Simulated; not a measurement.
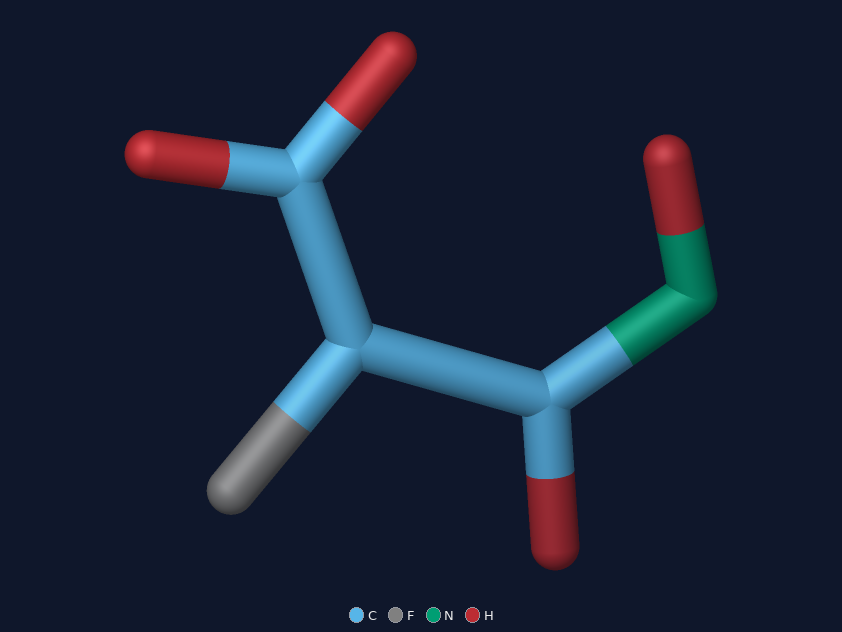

The structure as it stands in the input.

Input:

```yaml
crystal:
  periodic: [false, false, false]
  atoms:
    - {symbol: C, position_ang: [0.541040, 0.873655, -0.868862]}
    - {symbol: C, position_ang: [0.600756, -0.245702, -0.166246]}
    - {symbol: F, position_ang: [1.686013, -1.030800, -0.245046]}
    - {symbol: C, position_ang: [-0.407027, -0.803784, 0.753905]}
    - {symbol: N, position_ang: [-1.538850, -0.327549, 1.051741]}
    - {symbol: H, position_ang: [-0.330147, 1.511113, -0.809066]}
    - {symbol: H, position_ang: [1.357229, 1.171361, -1.512322]}
    - {symbol: H, position_ang: [-0.103238, -1.745793, 1.216972]}
    - {symbol: H, position_ang: [-1.717376, 0.551098, 0.561824]}
basis:
  gaussian: {orbitals: "6-31G*"}
hamiltonian: {xc: {name: r2SCAN}}
correlation: {method: rpa}
md: {timestep: 0.5 fs, n_steps: 50, ensemble: nvt_nose_hoover, temperature: 1000, initial_velocities: maxwell_boltzmann, seed: 385}
```

It was started with:

```sh
dft run in.yaml --threads 2 --pin off --events-out ev --progress --plain --max-ram 4352MiB
```

Result:

```
Error: forces are implemented only for Hartree–Fock and Kohn–Sham states of molecules, for MP2, coupled cluster and FCI on these and for active spaces without a correction or with SC-NEVPT2: ask for no forces
```

The input was rejected before any iteration.

Time and hardware: the run behind this (9 atoms in its input) lasted 0.05 s of wall time on 2 threads of Arm Neoverse V1. The host was shared with other jobs. The program was a development build.
